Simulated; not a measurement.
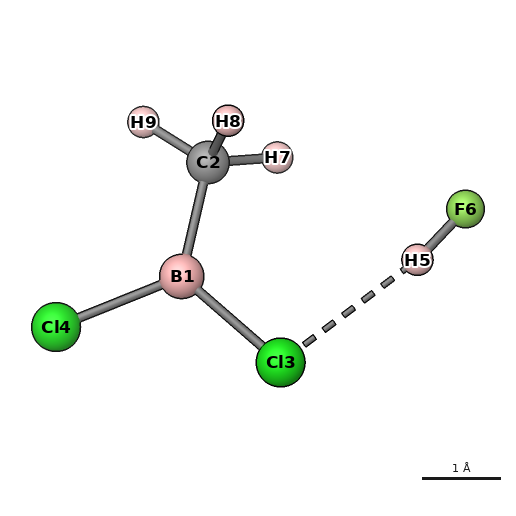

Broken lines mark hydrogen bonds. Computed geometry: PBE0-D4/def2-TZVP optimisation.

Tabulate the hydrogen bonds (donors O, N, F, S, Cl) with their geometry.

```csv
D–H···A,D–H (Å),H···A (Å),angle (°),kind
F6–H5···Cl3,0.93,2.23,169,intermolecular
```

The PBE0-D4/def2-TZVP run behind this (9 atoms in its input) took 4.4 min (wall time) on 4 threads of Arm Neoverse V1. The host was shared, so the time is rough. The program was a development build.
